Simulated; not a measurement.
# Palladium, beta-Sn type under PBEsol: from relaxation to bulk modulus

Aim: take palladium in the beta-Sn type structure, relax it, solve it on a dense k-mesh, then scale the cell to 7 volumes from 88 to 112 % of the relaxed one and try a fit of the equation of state. The start is ferromagnetic. The k-meshes are 13×13×9 for the relaxation; 23×23×22 for the dense run; 16×16×15 for the volumes.

Method: DFT PBEsol, plane waves (420 eV) with PAW, scalar-relativistic; PAW files made under PBE, frozen cores solved again for the functional.

### Step 1. The system as given

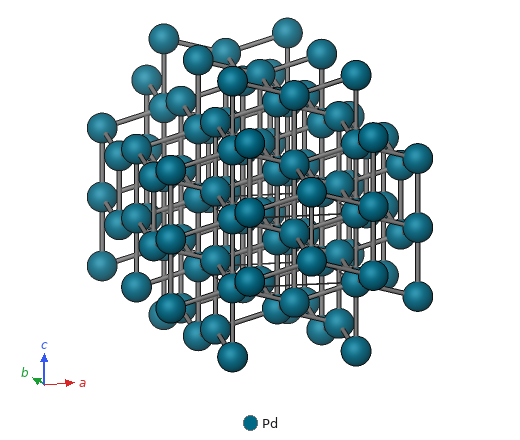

Start, viewed slightly off an axis; palladium blue. 1×2×2 conventional cells are drawn; the run uses a primitive one. Any atoms on the faces are drawn again on the opposite ones, and bonded neighbours outside are added.

Structure file:

```cif
data_structure
_symmetry_space_group_name_H-M 'P 1'
_symmetry_Int_Tables_number 1
_cell_length_a 3.6665
_cell_length_b 3.6665
_cell_length_c 3.6665
_cell_angle_alpha 97.454
_cell_angle_beta 97.454
_cell_angle_gamma 137.779
_cell_volume 30.90
loop_
_atom_site_label
_atom_site_type_symbol
_atom_site_fract_x
_atom_site_fract_y
_atom_site_fract_z
_atom_site_occupancy
Pd1 Pd 0.00000 0.00000 0.00000 1
Pd2 Pd 0.75000 0.25000 0.50000 1
```

The atoms start with moments of +0.5 ×2 μB.

### Step 2. Relaxation of the cell

input.yaml reads:

```yaml
crystal:
  lattice:
    - [-2.4185932053, 2.4185932053, 1.3205518901]
    - [2.4185932053, -2.4185932053, 1.3205518901]
    - [2.4185932053, 2.4185932053, -1.3205518901]
  atoms:
    - { symbol: Pd, position: [0.0, 0.0, 0.0], spin: 0.5 }
    - { symbol: Pd, position: [0.75, 0.25, 0.5], spin: 0.5 }
hamiltonian:
  xc: pbesol
  pseudopotentials:
    kind: paw
    paw:
      Pd: "pseudopotentials/Pd.paw"
basis:
  ecutwfc: 420
  fft_grid_basis: typed
kpoints:
  mp_grid: { grid: [13, 13, 9], shift: [0, 0, 0] }
magnetization:
  spin_polarized: true
scf:
  occupations: { method: fermi_dirac, width: 0.05 }
relax:
  max_steps: 60
  f_tol: 0.01
  cell: {}
```

Log:

```text
Warning: <dir> the record states the generating functional pbe (its physics header spells it `PBE`), which answers neither for hamiltonian.xc's functional nor for the pbesol family's — results may be inconsistent (PPs are generated against a specific XC)
Warning: crystal.symmetry: narrowed to the stabiliser of the k-point mesh — unitary ops 16 → 4; excluded 12 operations that carry a point of the 13×13×9 mesh (shift [0, 0, 0]) off the mesh (the run samples exactly the mesh kpoints.mp_grid names, as under crystal.symmetry.detect: false, and its converged state has the mesh's symmetry, not the crystal's; ε∞, the Born charges and the force constants of a linear response (`dielectric:` by the response, `phonons.method: dfpt`) are averaged over those of the crystal's operations that the state keeps within a tolerance, where `mesh_tensors`, `unaveraged_element` or `gamma_mean_max_change_ev_ang2` stands beside them; a row that `dielectric.field_direction` solves alone is averaged likewise, with nothing beside; a Γ-centred mesh of equal divisions is mapped onto itself by every operation and keeps the whole group, as does a half-shifted one under kpoints.further_shifts: images)
Warning: RAYON_NUM_THREADS=2 ignored (pool sized by the plan → 2); use --threads N
Engine: dft, aarch64-unknown-linux-gnu
Pseudopotentials: kind: paw
Pseudopotential: Pd, paw, valence charge 18, recommended cutoff 420 eV (normal), <dir>
Functional definition: PBEsol
  exchange = pbesol_x
  correlation = pbesol_c
Crystal: 2 atoms, lattice volume = 30.899 Å³
Basis set: ecut = 420 eV, 601 PW (Γ), exchange–correlation on 50×50×50 points (8 copies of the dense FFT grid, shifted against one another)
Bands: 23, of which v1, the nominal top of the filled ones, is band 18 counted from 1 (17 counted from 0)
Symmetry: 4 space group operations
k-points: 413 of 1521
Non-local potential: Pd, projectors of the file, l = 0: 2, l = 1: 2, l = 2: 2, l = 3: 1
PAW form: soft (Blöchl's): semilocal exchange-correlation on the pseudo side does not see the compensation charge
PAW frozen core: Pd, regenerated for the run's functional, and the local potential with it (the file was generated under x = pbe(κ = 0.804, μ = 0.2195149727645171), c = pbe(β = 0.06672455060314922))
PAW one-centre angular grid: Pd, 590 points (default); XC on 64 Gauss nodes
Initial density: superposition of atomic densities (chi_scale 0.1, normalization cell)
Starting moments: Σ|m| = 1 μB on 2 of 2 sites
Initial wavefunctions: pseudopotential atomic-orbital guess
Functional: x = pbesol(κ = 0.804, μ = 0.12345679012345678), c = pbesol(β = 0.046)
SCF iter   1: F=—  HF=-13814.601634 eV  |F-HF|=—  |Δ(HF+E_count)|=         —  Δρ=9.83e-2 (↑9.83e-2 ↓6.53e-2)  dr2=8.06e0  dr2_m=1.28e-1  M=0.406 μB ∫|m|=0.409 μB  β_m=0.30  ethr=3.10e-3  ⟨swp⟩=5.2  Hψ=77774  notcnv=0
preconditioner: auto → Kerker (q_TF=auto, 2.799 Å⁻¹)  [metal: Δε(μ)=0.001 eV  Ē_g=9.835 eV  σ=0.050 eV  W_gap=0.00  n_scr=16 (ndim 8)  ℏωp=29.9 eV  f_vac=0.000  D(μ)=2.33/eV (n_scr^D=20)]
spin=Collinear: Kerker preconditioning applied to the charge; magnetization (m = ρ↑ − ρ↓) channel mixes plain (no charge-response kernel on spin).
SCF iter   2: F=—  HF=-13813.166779 eV  |F-HF|=—  |Δ(HF+E_count)|=    1.43e0  Δρ=6.00e-2 (↑6.00e-2 ↓3.66e-2)  dr2=2.70e0  dr2_m=8.41e-2  M=0.329 μB ∫|m|=0.338 μB  β_m=0.30  ethr=3.10e-3  ⟨swp⟩=2.1  Hψ=36751  notcnv=0  defer=183
SCF iter   3: F=—  HF=-13812.465806 eV  |F-HF|=—  |Δ(HF+E_count)|=   7.01e-1  Δρ=2.35e-2 (↑1.81e-2 ↓2.35e-2)  dr2=1.26e-1  dr2_m=5.92e-2  M=0.250 μB ∫|m|=0.267 μB  β_m=0.30  ethr=3.10e-3  ⟨swp⟩=2.1  Hψ=31882  notcnv=0  defer=182
SCF iter   4: F=—  HF=-13812.457444 eV  |F-HF|=—  |Δ(HF+E_count)|=   8.36e-3  Δρ=1.25e-2 (↑1.25e-2 ↓1.15e-2)  dr2=5.82e-3  dr2_m=3.90e-2  M=0.206 μB ∫|m|=0.224 μB  β_m=0.30  ethr=3.51e-4  ⟨swp⟩=2.0  Hψ=42695  notcnv=0  defer=257
SCF iter   5: F=—  HF=-13812.462468 eV  |F-HF|=—  |Δ(HF+E_count)|=   5.02e-3  Δρ=9.89e-3 (↑9.71e-3 ↓9.89e-3)  dr2=2.22e-3  dr2_m=2.58e-2  M=0.171 μB ∫|m|=0.188 μB  β_m=0.30  ethr=1.62e-5  ⟨swp⟩=1.6  Hψ=22322  notcnv=0  defer=257
SCF iter   6: F=—  HF=-13812.465662 eV  |F-HF|=—  |Δ(HF+E_count)|=   3.19e-3  Δρ=7.90e-3 (↑7.90e-3 ↓7.70e-3)  dr2=5.19e-5  dr2_m=1.72e-2  M=0.142 μB ∫|m|=0.158 μB  β_m=0.30  ethr=6.17e-6  ⟨swp⟩=2.7  Hψ=33196  notcnv=0  defer=257
SCF iter   7: F=—  HF=-13812.467892 eV  |F-HF|=—  |Δ(HF+E_count)|=   2.23e-3  Δρ=6.45e-3 (↑6.45e-3 ↓6.33e-3)  dr2=2.66e-5  dr2_m=1.15e-2  M=0.119 μB ∫|m|=0.132 μB  β_m=0.30  ethr=1.44e-7  ⟨swp⟩=2.0  Hψ=26923  notcnv=0  defer=257
SCF iter   8: F=—  HF=-13812.469381 eV  |F-HF|=—  |Δ(HF+E_count)|=   1.49e-3  Δρ=5.26e-3 (↑5.24e-3 ↓5.26e-3)  dr2=8.09e-7  dr2_m=7.80e-3  M=0.099 μB ∫|m|=0.111 μB  β_m=0.30  ethr=7.40e-8  ⟨swp⟩=2.0  Hψ=32022  notcnv=0  defer=257
Mixer restart at iter 8: flushing history
spin-set hold released at iteration 8 (site moments contracting): the magnetisation degrees of freedom join the quasi-Newton model from the next iteration; the mixer history was flushed
SCF iter   9: F=—  HF=-13812.470413 eV  |F-HF|=—  |Δ(HF+E_count)|=   1.03e-3  Δρ=4.35e-3 (↑4.31e-3 ↓4.35e-3)  dr2=9.05e-7  dr2_m=5.31e-3  M=0.082 μB ∫|m|=0.093 μB  β_m=0.46  ethr=2.25e-9  ⟨swp⟩=3.1  Hψ=39657  notcnv=0  defer=257
SCF iter  10: F=—  HF=-13812.472481 eV  |F-HF|=—  |Δ(HF+E_count)|=   2.07e-3  Δρ=1.35e-3 (↑1.35e-3 ↓1.33e-3)  dr2=1.93e-7  dr2_m=5.07e-4  M=0.027 μB ∫|m|=0.032 μB  β_m=0.80  ethr=2.25e-9  ⟨swp⟩=3.1  Hψ=42963  notcnv=0  defer=257
SCF iter  11: F=—  HF=-13812.472727 eV  |F-HF|=—  |Δ(HF+E_count)|=   2.46e-4  Δρ=8.53e-5 (↑7.89e-5 ↓8.53e-5)  dr2=1.84e-8  dr2_m=1.89e-6  M=0.001 μB ∫|m|=0.003 μB  β_m=0.90  ethr=5.37e-10  ⟨swp⟩=3.2  Hψ=44782  notcnv=0  defer=257
SCF iter  12: F=—  HF=-13812.472730 eV  |F-HF|=—  |Δ(HF+E_count)|=   2.73e-6  Δρ=8.64e-6 (↑8.64e-6 ↓4.23e-6)  dr2=1.81e-8  dr2_m=6.20e-9  M=0.000 μB ∫|m|=0.000 μB  β_m=0.87  ethr=5.12e-11  ⟨swp⟩=4.0  Hψ=60651  notcnv=0
SCF iter  13: F=—  HF=-13812.472730 eV  |F-HF|=—  |Δ(HF+E_count)|=   7.63e-9  Δρ=2.71e-6 (↑1.86e-6 ↓2.71e-6)  dr2=3.39e-9  dr2_m=4.80e-10  M=-0.000 μB ∫|m|=0.000 μB  β_m=0.83  ethr=5.03e-11  ⟨swp⟩=3.0  Hψ=52197  notcnv=0
SCF iter  14: F=—  HF=-13812.472730 eV  |F-HF|=—  |Δ(HF+E_count)|=  1.11e-10  Δρ=7.26e-7 (↑3.75e-7 ↓7.26e-7)  dr2=1.05e-10  dr2_m=5.69e-11  M=0.000 μB ∫|m|=0.000 μB  β_m=0.91  ethr=9.41e-12  ⟨swp⟩=2.5  Hψ=39803  notcnv=0
SCF iter  15: F=-13812.472730 eV  HF=-13812.472730 eV  |F-HF|=7.28e-12  |Δ(HF+E_count)|=  9.46e-11  Δρ=1.59e-7 (↑9.99e-8 ↓1.59e-7)  dr2=5.35e-12  dr2_m=2.96e-12  M=-0.000 μB ∫|m|=0.000 μB  ethr=1.00e-12  ⟨swp⟩=2.0  Hψ=30876  notcnv=0
WARN: the starting moments were not kept: the SCF closed with an absolute magnetisation of 2.5e-6 μB, where they sum to 1 μB in size (2 sites). That is at most 0.1 of that sum. Measured as dr2_m measures the in/out step, that magnetisation stands 9.2e-13 eV from none, at or under the dr2_threshold of 1.0e-7 eV: it is no larger than a step whose dr2_m would equal this threshold. The system may hold no moment; this SCF shows only that its start led to no more than that. To try another start: raise the starting moments (crystal.atoms[].spin, magnetization.per_species, magnetization.initial_magnetization, or on a non-collinear deck that types none of these the spinor_matrix: blocks that start its atoms; where the total moment is fixed, keep their sum and leave initial_magnetization as it is; typed ones take the place of any that the run laid by itself, positive ones on a crystal's lanthanoids without a Hubbard term where scf.initial_density.shell_occupations: [] is typed) or, if the notice of its spin-set hold's release reads "site moments contracting" or "site moments show no strong build", lengthen the hold (scf.mixing.spin_hold: { on: { confirm: 4 } }). Each may lead to a state that holds a moment. A second SCF, from the converged charge density, with the starting moments and any scf.initial_density.shell_occupations laid on it anew, would have followed, and was not run: the deck does not ask for one (magnetization.retry_lost_moments is false, the default). To let it run, set magnetization.retry_lost_moments: true and run the deck again, where that key's refused combinations let it; where memory then withholds it, that run's warning says so.
SCF 1 converged in 15 iterations: F = -13812.472730 eV  dr2 = 5.35e-12
relax step   1: F+E_penalty+E_count = -13812.47272985 eV  Δ(F+E_penalty+E_count) = +0.000e0 eV  max|allowed force component| = 1.474e-4 eV/Å  Δτ_max = 0.0000 Å  P = +6.520 GPa  Ω = 30.899 Å³  (15 SCF iters, dr2 threshold 1.00e-7 eV, accepted)
[... from here on, the SCF cycles and remarks between the steps are left out, and one step in 2 is shown ...]
relax step   2: F+E_penalty+E_count = -13812.49533713 eV  Δ(F+E_penalty+E_count) = -2.261e-2 eV  max|allowed force component| = 4.766e-4 eV/Å  Δτ_max = 0.0001 Å  P = -2.202 GPa  Ω = 32.453 Å³  energy of the carried Pulay correction = -4.842e-4 eV  (8 SCF iters, dr2 threshold 2.00e-7 eV, accepted)
relax step   4: F+E_penalty+E_count = -13812.49892195 eV  Δ(F+E_penalty+E_count) = -1.926e-4 eV  max|allowed force component| = 1.384e-3 eV/Å  Δτ_max = 0.0003 Å  P = +0.043 GPa  Ω = 31.999 Å³  energy of the carried Pulay correction = -3.475e-4 eV  (6 SCF iters, dr2 threshold 2.00e-7 eV, accepted)
relax step   6: F+E_penalty+E_count = -13812.52586928 eV  Δ(F+E_penalty+E_count) = -2.242e-2 eV  max|allowed force component| = 1.120e-2 eV/Å  Δτ_max = 0.0074 Å  P = +4.441 GPa  Ω = 31.003 Å³  energy of the carried Pulay correction = -4.465e-5 eV  (8 SCF iters, dr2 threshold 2.00e-7 eV, accepted)
relax step   8: F+E_penalty+E_count = -13812.71268864 eV  Δ(F+E_penalty+E_count) = -1.114e-1 eV  max|allowed force component| = 6.310e-2 eV/Å  Δτ_max = 0.0059 Å  P = +1.466 GPa  Ω = 30.454 Å³  energy of the carried Pulay correction = +1.280e-4 eV  (7 SCF iters, dr2 threshold 2.00e-7 eV, accepted)
relax step  10: F+E_penalty+E_count = -13812.84645196 eV  Δ(F+E_penalty+E_count) = -3.877e-2 eV  max|allowed force component| = 2.136e-2 eV/Å  Δτ_max = 0.0037 Å  P = +1.536 GPa  Ω = 29.142 Å³  energy of the carried Pulay correction = +5.632e-4 eV  (10 SCF iters, dr2 threshold 2.00e-7 eV, accepted)
relax step  12: F+E_penalty+E_count = -13812.87915180 eV  Δ(F+E_penalty+E_count) = -1.141e-2 eV  max|allowed force component| = 4.960e-2 eV/Å  Δτ_max = 0.0124 Å  P = +1.538 GPa  Ω = 28.726 Å³  energy of the carried Pulay correction = +7.103e-4 eV  (9 SCF iters, dr2 threshold 2.00e-7 eV, accepted)
relax step  14: F+E_penalty+E_count = -13812.88201065 eV  Δ(F+E_penalty+E_count) = -2.859e-3 eV  max|allowed force component| = 1.480e-2 eV/Å  Δτ_max = 0.0017 Å  P = -0.429 GPa  Ω = 28.944 Å³  energy of the carried Pulay correction = +6.338e-4 eV  (8 SCF iters, accepted)
relax step  16: F+E_penalty+E_count = -13812.88236842 eV  Δ(F+E_penalty+E_count) = -7.468e-6 eV  max|allowed force component| = 1.046e-4 eV/Å  Δτ_max = 0.0000 Å  P = -0.030 GPa  Ω = 28.954 Å³  energy of the carried Pulay correction = +6.305e-4 eV  (6 SCF iters, dr2 threshold 1.20e-7 eV, accepted)
relax step  18: F+E_penalty+E_count = -13813.01817450 eV  Δ(F+E_penalty+E_count) = -1.358e-1 eV  max|allowed force component| = 1.010e-4 eV/Å  Δτ_max = 0.0000 Å  P = +6.421 GPa  Ω = 28.948 Å³  stress off target by 1.76e1 GPa  SCF on the basis re-selected at this cell (its energy is not comparable with the rows above)  (8 SCF iters)
relax step  20: F+E_penalty+E_count = -13813.15185000 eV  Δ(F+E_penalty+E_count) = -3.925e-2 eV  max|allowed force component| = 2.693e-3 eV/Å  Δτ_max = 0.0079 Å  P = +2.123 GPa  Ω = 29.230 Å³  energy of the carried Pulay correction = -1.549e-4 eV  (10 SCF iters, dr2 threshold 2.00e-7 eV, accepted)
relax step  22: F+E_penalty+E_count = -13813.15608524 eV  Δ(F+E_penalty+E_count) = -1.772e-3 eV  max|allowed force component| = 3.716e-5 eV/Å  Δτ_max = 0.0007 Å  P = +0.013 GPa  Ω = 29.521 Å³  energy of the carried Pulay correction = -2.521e-4 eV  (9 SCF iters, dr2 threshold 2.00e-7 eV, accepted)
relax step  24: F+E_penalty+E_count = -13813.15699910 eV  Δ(F+E_penalty+E_count) = -9.094e-4 eV  max|allowed force component| = 8.766e-5 eV/Å  Δτ_max = 0.0000 Å  P = +0.125 GPa  Ω = 29.523 Å³  stress off target by 3.02e-1 GPa  SCF on the basis re-selected at this cell (its energy is not comparable with the rows above)  (6 SCF iters)
relax step  26: F+E_penalty+E_count = -13813.15702887 eV  Δ(F+E_penalty+E_count) = -4.033e-6 eV  max|allowed force component| = 1.102e-4 eV/Å  Δτ_max = 0.0000 Å  P = +0.008 GPa  Ω = 29.541 Å³  stress off target by 2.52e-2 GPa  SCF on the basis re-selected at this cell (its energy is not comparable with the rows above)  (3 SCF iters)
[... 1 line left out ...]
SCF converged after 3 iterations
Magnetization: -0.0000 μB (18.0000 up, 18.0000 down)
Absolute magnetization: 0.0000 μB (∫|ρ↑−ρ↓|, with the PAW one-centre terms)
Spin contamination: 0.0000 ħ² per cell (⟨S²⟩ above its minimum at these occupations)
Per-site moments (μB) at R_I (Å): [(-4.850088352765541e-6, 1.101923390824252), (-4.850088352761382e-6, 1.101923390824252)]
Free energy (F): -13813.157029 eV
Harris-Foulkes:  -13813.157029 eV  (|F-HF|=0.00e0)
Internal energy: -13813.125490 eV  (E = F + TS)
E sigma→0 (E₀):  -13813.141260 eV
Entropy (-TS):   -0.031539 eV (-15.769 meV/atom)
Fermi energy:    19.626847 eV
--- Per-component energies (eV) ---
  E_band       = -279.705098
  E_kinetic    = 1027.307758
  E_local      = -3516.399776  (includes V_loc(G=0)·N_el)
  E_nonlocal   = 438.534716
  E_hartree    = 1426.261359
  E_xc         = -335.459573
  E_vxc        = -422.474099  (∫ρ·V_xc dr)
  E_paw        = -7369.655879  (= ΣΔE_a)
  E_vpaw       = -659.196683  (= ΣTr[D̂ρ^β])
  E_aug_tail   = 0.000451  (compensation charges beyond the density's cutoff)
  E_ewald      = -5484.319593
  E_core_change = 0.605048  (= ΣΔE_core)
  E_smearing   = -0.031539  (= −TS)
  E_closure    = 0.000000  (closes the sum)
  Σ components = -13813.157029   (vs F -13813.157029, Δ=0.00e0)
--- Forces (eV/Å), atoms counted from 1 ---
  atom   1  Pd    -0.00011018     0.00011018     0.00000000
  atom   2  Pd     0.00011018    -0.00011018    -0.00000000
  max |Σ_I F_I| component: 0.00e0 eV/Å
--- Stress (GPa, compression-positive) ---
       -0.000148      -0.001562       0.002799
       -0.001562      -0.000148       0.002799
        0.002799       0.002799       0.024663
  P = ⅓ Tr σ = 0.0081 GPa (0.081 kbar)
--- Relaxed structure (23 steps of the walk, 22 accepted, 3 SCFs on fresh bases) ---
  F+E_penalty+E_count = -13813.15702887 eV   max|allowed force component| = 1.102e-4 eV/Å   (the final SCF, on the basis selected at the relaxed cell)
  cell:  # Å, volume = 29.5412 Å³
    - [-3.2963767926567153, 3.2933988116455546, 1.3356630562324594]
    - [3.2933988116455546, -3.2963767926567153, 1.3356630562324594]
    - [1.6796443297353316, 1.6796443297353316, -1.341117233908553]
  atoms:
    - { symbol: Pd, position: [-6.281431345901505e-5, 6.281431345901649e-5, 1.4365601064675605e-18] }
    - { symbol: Pd, position: [0.7500628143134589, 0.249937185686541, 0.4999999999999999] }
```

Run time: 7.5 min. Hardware: 2 threads of Arm Neoverse V1, shared host; peak memory 0.64 GiB.

The steps of the relaxation:

```csv
step,energy change (meV/atom),largest force (eV/Å),pressure (GPa),volume (Å³/atom),accepted
1,0.00,0.0001,6.52,15.449,yes
2,-11.30,0.0005,-2.20,16.226,yes
3,-13.00,0.0007,-0.23,16.026,yes
4,-13.10,0.0014,0.04,16.000,yes
5,-15.36,0.0056,1.70,15.828,yes
6,-26.57,0.0112,4.44,15.501,yes
7,-64.28,0.0368,3.33,15.392,yes
8,-119.98,0.0631,1.47,15.227,yes
9,-167.48,0.1043,1.21,14.892,yes
10,-186.86,0.0214,1.54,14.571,yes
11,-197.51,0.0166,-1.28,14.583,yes
12,-203.21,0.0496,1.54,14.363,yes
13,-202.03,0.2578,0.58,14.485,no
14,-204.64,0.0148,-0.43,14.472,yes
15,-204.82,0.0015,0.11,14.472,yes
16,-204.82,0.0001,-0.03,14.477,yes
17,-204.82,0.0001,0.00,14.474,yes
18,-272.72,0.0001,6.42,14.474,yes
19,-319.93,0.1499,4.30,14.504,yes
20,-339.56,0.0027,2.12,14.615,yes
21,-340.79,0.0002,-1.71,14.890,yes
22,-341.68,0.0000,0.01,14.761,yes
23,-341.68,0.0001,0.00,14.761,yes
24,-342.13,0.0001,0.12,14.761,yes
25,-342.15,0.0001,0.01,14.771,yes
26,-342.15,0.0001,0.01,14.771,yes
```

Steps that repeat a cell are solved on a basis chosen anew, so their changes of energy are no gain of the relaxation.

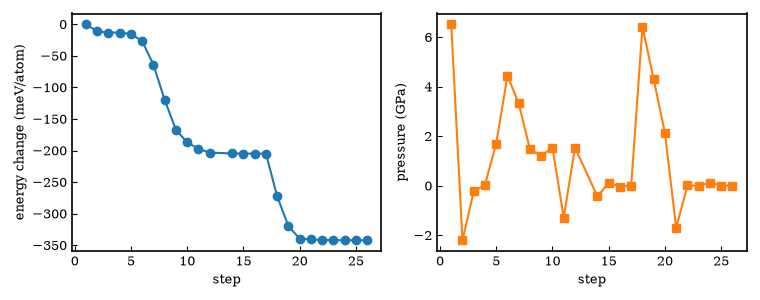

Energy and pressure over the accepted steps.

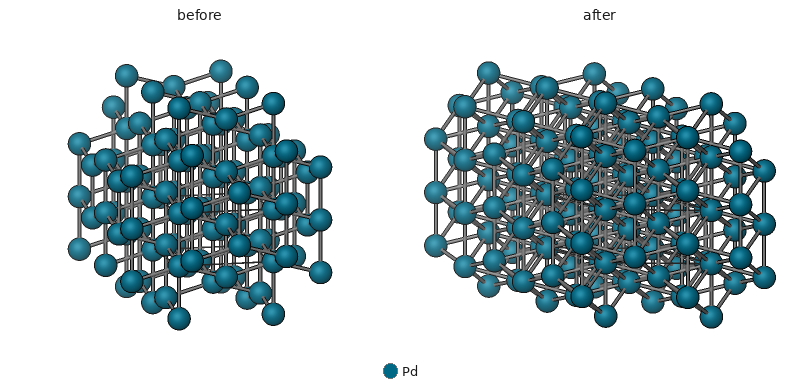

Start and end of the relaxation side by side. The cells drawn are those of the first picture.

Changes in the cell that was computed:

|  | before | after | change |
| --- | --- | --- | --- |
| a (Å) | 3.666 | 4.847 | +32.2 % |
| b (Å) | 3.666 | 4.847 | +32.2 % |
| c (Å) | 3.666 | 2.728 | -25.6 % |
| α (°) | 97.45 | 97.81 | +0.4 % |
| β (°) | 97.45 | 97.81 | +0.4 % |
| γ (°) | 137.78 | 148.01 | +7.4 % |
| volume (Å³/atom) | 15.449 | 14.771 | -4.4 % |
| shortest distance (Å) | 2.507 | 2.671 | +6.6 % |
| space group (spins left aside) | I4_1/amd | C2/c | changed |

### Step 3. Single point on a dense mesh

input.yaml reads:

```yaml
crystal:
  lattice:
    - [-3.2963767927, 3.2933988116, 1.3356630562]
    - [3.2933988116, -3.2963767927, 1.3356630562]
    - [1.6796443297, 1.6796443297, -1.3411172339]
  atoms:
    - { symbol: Pd, position: [0.9999371857, 6.28143e-05, 0.0], spin: 0.5 }
    - { symbol: Pd, position: [0.7500628143, 0.2499371857, 0.5], spin: 0.5 }
hamiltonian:
  xc: pbesol
  pseudopotentials:
    kind: paw
    paw:
      Pd: "pseudopotentials/Pd.paw"
basis:
  ecutwfc: 420
  fft_grid_basis: typed
kpoints:
  mp_grid: { grid: [23, 23, 22], shift: [0, 0, 0] }
magnetization:
  spin_polarized: true
scf:
  occupations: { method: fermi_dirac, width: 0.05 }
output:
  write_density: true
  write_potential: true
  elf: true
  volumetric_format: npy
```

Log, cut to the lines that bear on the results:

```text
Warning: <dir> the record states the generating functional pbe (its physics header spells it `PBE`), which answers neither for hamiltonian.xc's functional nor for the pbesol family's — results may be inconsistent (PPs are generated against a specific XC)
Warning: RAYON_NUM_THREADS=2 ignored (pool sized by the plan → 2); use --threads N
[...]
Pseudopotentials: kind: paw
Pseudopotential: Pd, paw, valence charge 18, recommended cutoff 420 eV (normal), <dir>
Functional definition: PBEsol
[...]
Crystal: 2 atoms, lattice volume = 29.541 Å³
Basis set: ecut = 420 eV, 581 PW (Γ)
Bands: 23, of which v1, the nominal top of the filled ones, is band 18 counted from 1 (17 counted from 0)
Symmetry: 4 space group operations
[...]
WARN: the starting moments were not kept: the SCF closed with an absolute magnetisation of 4.9e-5 μB, where they sum to 1 μB in size (2 sites). That is at most 0.1 of that sum. Measured as dr2_m measures the in/out step, that magnetisation stands 9.2e-10 eV from none, at or under the [...]
SCF converged after 12 iterations
Magnetization: 0.0000 μB (18.0000 up, 18.0000 down)
Absolute magnetization: 0.0000 μB (∫|ρ↑−ρ↓|, with the PAW one-centre terms)
Spin contamination: 0.0000 ħ² per cell (⟨S²⟩ above its minimum at these occupations)
Per-site moments (μB) at R_I (Å): [(2.3667270905060238e-5, 1.1019233907975547), (2.366727090511923e-5, 1.1019233907975547)]
Free energy (F): -13813.150031 eV
[...]
E sigma→0 (E₀):  -13813.133224 eV
Entropy (-TS):   -0.033612 eV (-16.806 meV/atom)
Fermi energy:    19.630132 eV
[...]
--- Band table (eV; the first three rows and the last of 6096) ---
[... band rows left out ...]
[...]
```

Wall time 3.5 min (2 threads of Arm Neoverse V1, shared host); peak memory 2.6 GiB.

The maps below are laid out on this run's own conventional cell (a, b, c = 2.671, 9.319, 2.719 Å).

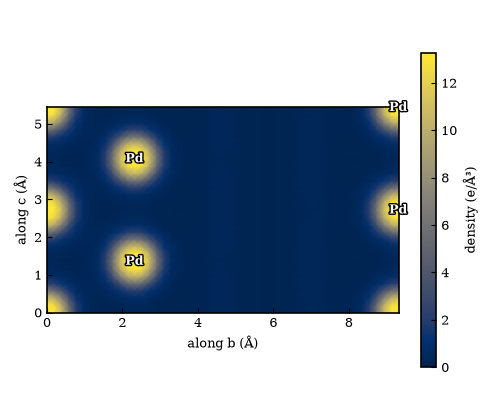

Density in a lattice plane of the grid's cell (edges 9.32 and 2.72 Å, at 0.000 of the third edge), which holds Pd. Only atoms in the plane are labelled. It is the smooth density of the valence electrons, not physical close to the nuclei.

(Continued in part 2 of 2.)
